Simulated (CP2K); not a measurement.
**NaCl (SMILES [Na][Cl]): GFN1-xTB**

Aim: the vertical electron affinity of NaCl at GFN1-xTB, from 2 runs. 

Program for the calculation: CP2K 2026.2.

7 further runs of the same task are left out: 5 that didn't finish, 2 set aside as unsound or not needed.

### 1 The molecule

NaCl has 2 atoms, charge 0, and is taken as a singlet. As SMILES, `[Na][Cl]`. The coordinates come from a PBE0-D4/def2-TZVP relaxation.

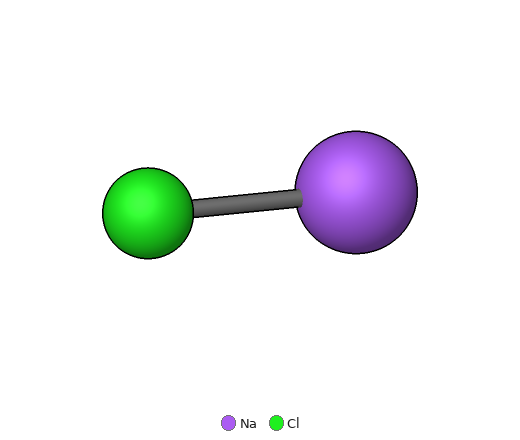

Viewed from a chosen angle; sodium purple, chlorine green.

### 2 A single-point energy at GFN1-xTB

The input, molecule.xyz:

```xyz
2

Na    -0.989600     0.304100    -0.517000
Cl     1.019100    -0.364200     0.521000
```

The input, job.inp:

```
&GLOBAL
  PROJECT_NAME job
  RUN_TYPE ENERGY
  PRINT_LEVEL MEDIUM
&END GLOBAL
&FORCE_EVAL
  METHOD Quickstep
  &DFT
    ! Quickstep
    &QS
      METHOD XTB
      EPS_DEFAULT 1.0E-10
      &XTB
        GFN_TYPE 1
        CHECK_ATOMIC_CHARGES F
      &END XTB
    &END QS
    &POISSON
      PERIODIC NONE
      POISSON_SOLVER ANALYTIC
    &END POISSON
    ! self-consistent field
    &SCF
      SCF_GUESS ATOMIC
      EPS_SCF 1.0E-06
      MAX_SCF 150
      ADDED_MOS 2
      &DIAGONALIZATION
        ALGORITHM STANDARD
      &END DIAGONALIZATION
      &MIXING
        METHOD BROYDEN_MIXING
        ALPHA 0.4
        NBUFFER 8
      &END MIXING
      &SMEAR ON
        METHOD FERMI_DIRAC
        ELECTRONIC_TEMPERATURE [K] 300
      &END SMEAR
    &END SCF
    &PRINT
      &MOMENTS
        PERIODIC F
        REFERENCE COM
        MAX_MOMENT 1
      &END MOMENTS
      &MO ON
        ENERGIES T
        OCCUPATION_NUMBERS T
        NDIGITS 6
        &EACH
          QS_SCF 0
        &END EACH
        ADD_LAST NUMERIC
      &END MO
      &HIRSHFELD OFF
      &END HIRSHFELD
    &END PRINT
  &END DFT
  &SUBSYS
    ! box in angstrom
    &CELL
      ABC 18 16.7 17
      PERIODIC NONE
    &END CELL
    &TOPOLOGY
      COORD_FILE_NAME molecule.xyz
      COORD_FILE_FORMAT XYZ
      &CENTER_COORDINATES
      &END CENTER_COORDINATES
    &END TOPOLOGY
  &END SUBSYS
&END FORCE_EVAL
```

The run is started by

```bash
OMP_NUM_THREADS=1 cp2k.psmp -i job.inp -o job.out
```

What it wrote:

```text
CP2K| version string:                                       CP2K version 2026.2
[...]
 GLOBAL| Method name                                                        CP2K
[...]
 GLOBAL| Run type                                                         ENERGY
[...]
                             - Atoms:                                          2
[...]
                             - Spherical basis functions:                     13
[...]
 Number of electrons:                                                          8
[...]
     1 NoMix/Diag. 0.40E+00    0.0     0.13905672        -4.5919374121 -4.59E+00
[...]
    10 Broy./Diag. 0.40E+00    0.0     0.00000009        -4.6023499244 -3.04E-06
  *** SCF run converged in    10 steps ***
[...]
  Fermi energy:                                                -0.26059268129076
[...]
 TB_DIPOLE| Moment [Debye]         -7.01751259       2.33474569      -3.62631456
 TB_DIPOLE| Derivative [a.u.]       0.00000000       0.00000000       0.00000000
[...]
 ENERGY| Total FORCE_EVAL ( QS ) energy [hartree]             -4.602349924374801
[...]
```

Wall time 0.28 s (1 thread of Arm Neoverse V2, shared host).

### 3 The doublet anion at the same level

molecule.xyz is that of step 2.

The input, molecule.inp:

```
&GLOBAL
  PROJECT_NAME molecule
  RUN_TYPE ENERGY
  PRINT_LEVEL MEDIUM
&END GLOBAL

&FORCE_EVAL
  METHOD QUICKSTEP
  &DFT
    CHARGE -1
    MULTIPLICITY 2
    UNRESTRICTED_KOHN_SHAM T
    &QS
      METHOD XTB
      EPS_DEFAULT 1.0E-10
      &XTB
        GFN_TYPE 1
        CHECK_ATOMIC_CHARGES F
      &END XTB
    &END QS
    ! no periodic images
    &POISSON
      PERIODIC NONE
      POISSON_SOLVER ANALYTIC
    &END POISSON
    ! self-consistent field
    &SCF
      SCF_GUESS ATOMIC
      EPS_SCF 1.0E-06
      MAX_SCF 150
      ADDED_MOS 2
      &DIAGONALIZATION
        ALGORITHM STANDARD
      &END DIAGONALIZATION
      &MIXING
        METHOD BROYDEN_MIXING
        ALPHA 0.4
        NBUFFER 8
      &END MIXING
      &SMEAR ON
        METHOD FERMI_DIRAC
        ELECTRONIC_TEMPERATURE [K] 300
        FIXED_MAGNETIC_MOMENT 1.0
      &END SMEAR
    &END SCF
    ! extra output
    &PRINT
      &MOMENTS
        PERIODIC F
        REFERENCE COM
        MAX_MOMENT 1
      &END MOMENTS
      &MO ON
        ENERGIES T
        OCCUPATION_NUMBERS T
        NDIGITS 6
        &EACH
          QS_SCF 0
        &END EACH
        ADD_LAST NUMERIC
      &END MO
      &HIRSHFELD OFF
      &END HIRSHFELD
    &END PRINT
  &END DFT
  ! structure
  &SUBSYS
    ! box in angstrom
    &CELL
      ABC 18 16.7 17
      PERIODIC NONE
    &END CELL
    &TOPOLOGY
      COORD_FILE_NAME molecule.xyz
      COORD_FILE_FORMAT XYZ
      &CENTER_COORDINATES
      &END CENTER_COORDINATES
    &END TOPOLOGY
  &END SUBSYS
&END FORCE_EVAL
```

The run is started by

```bash
OMP_NUM_THREADS=1 cp2k.psmp -i molecule.inp > molecule.out 2>&1
```

What it wrote:

```text
CP2K| version string:                                       CP2K version 2026.2
[...]
 GLOBAL| Method name                                                        CP2K
[...]
 GLOBAL| Run type                                                         ENERGY
[...]
                             - Atoms:                                          2
[...]
                             - Spherical basis functions:                     13
[...]
 Number of electrons:                                                          5
[...]
     1 NoMix/Diag. 0.40E+00    0.0     0.03480308        -4.7046153939 -4.70E+00
 *** WARNING in qs_mo_occupation.F:754 :: Fermi-Dirac smearing includes ***
 *** the last MO => Add more MOs for proper smearing.                   ***
 *** WARNING in qs_mo_occupation.F:754 :: Fermi-Dirac smearing includes ***
 *** the last MO => Add more MOs for proper smearing.                   ***
[...]
    12 Broy./Diag. 0.40E+00    0.0     0.00000027        -4.7080933436  4.21E-06
  *** SCF run converged in    12 steps ***
[...]
  Fermi energy:                                                -0.01933537020405
[...]
 TB_DIPOLE| Moment [Debye]         -1.97585888       0.65737367      -1.02102928
 TB_DIPOLE| Derivative [a.u.]       0.00000000       0.00000000       0.00000000
[...]
 ENERGY| Total FORCE_EVAL ( QS ) energy [hartree]             -4.708093343552023
[...]
```

Wall time 0.32 s (1 thread of Arm Neoverse V2, shared host).

### 4 Outcome

At GFN1-xTB:

```
                                               quantity         value
                             singlet NaCl: total energy   -4.60235 Eh
singlet NaCl: dipole moment (from atomic charges alone)        8.24 D
                              singlet NaCl: HOMO energy     -12.04 eV
                              singlet NaCl: LUMO energy      -6.18 eV
                            singlet NaCl: HOMO–LUMO gap       5.86 eV
                        singlet NaCl: dispersion energy  -0.62 kJ/mol
                            doublet anion: total energy   -4.70809 Eh
      doublet anion: HOMO energy (highest over α and β)      -0.41 eV
       doublet anion: LUMO energy (lowest over α and β)      -0.41 eV
                       doublet anion: dispersion energy  -0.62 kJ/mol
      vertical electron affinity (to the doublet anion)      2.877 eV
```

**Reading.** At fixed nuclei the extra electron is bound by 2.88 eV (66 kcal/mol). A minimal valence basis can't be trusted even for the sign of an electron affinity. xTB total energies overstate such differences by several eV unless an empirical shift is taken off; none is applied here. The dipole (singlet NaCl) comes from point charges on the atoms alone, without atomic dipoles, so it is partial.
